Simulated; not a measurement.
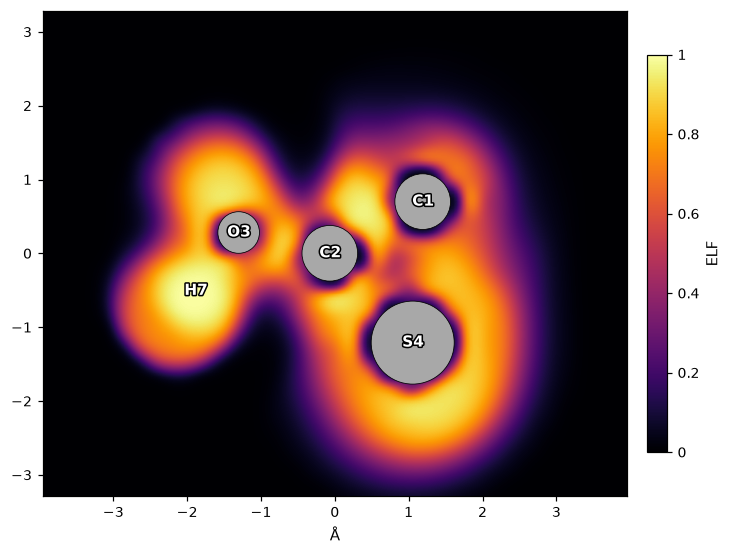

C2H3OS (charge +1). Electron localisation function on the plane of atoms C2, C1 and S4. Grey discs cover the atomic cores.

Theory: RKS PBE0-D4/cc-pVDZ.

The calculation's input:

```
crystal:
  periodic: [false, false, false]
  atoms:
    - { symbol: C, position_ang: [-0.81982, 0.66144, 0.2142] }
    - { symbol: C, position_ang: [0.1496, -0.27287, -0.12253] }
    - { symbol: O, position_ang: [1.38625, -0.06355, 0.21833] }
    - { symbol: S, position_ang: [-0.3651, -1.66793, -0.98435] }
    - { symbol: H, position_ang: [-1.85616, 0.5225, -0.0522] }
    - { symbol: H, position_ang: [-0.53867, 1.55602, 0.75801] }
    - { symbol: H, position_ang: [2.04389, -0.73561, -0.03146] }
total_charge: 1
basis:
  gaussian: { orbitals: cc-pVDZ }
hamiltonian:
  xc: pbe0
  dispersion: d4
relax:
  f_tol: 0.015
  max_steps: 40
output:
  orbitals: {}
```

Command:

```sh
dft run input.yaml --threads 1 --pin off --max-ram 2048MiB --backend cpu --events-out ev --progress --plain --runs-dir out
```

The fields are those of the relaxed geometry.

Describe what can be read from this map.

Atoms in the plane: C, O, S and H. C–O (1.27 Å): the ELF peaks at about 0.85 between the atoms: a polar covalent bond. C–C (1.44 Å): the ELF peaks at about 0.90 between the atoms, as expected for localised, covalent bonding. C–S (1.65 Å): the ELF peaks at about 0.85 between the atoms: a covalent bond. O–H (0.98 Å): the ELF climbs to about 1 towards the hydrogen, as it does in any bond to H: a covalent bond by its length. C–S (1.91 Å): the ELF peaks at about 0.70 between the atoms. The ELF also peaks beside S4 and O3, away from the bonds: lone-pair regions.

The PBE0-D4/cc-pVDZ relaxation behind this (7 atoms in its input) took 1.8 min of wall time on one thread of Intel Xeon Platinum 8488C (Sapphire Rapids), with a peak memory of 0.17 GiB. The host was shared, so the time is rough. The program was a development build.
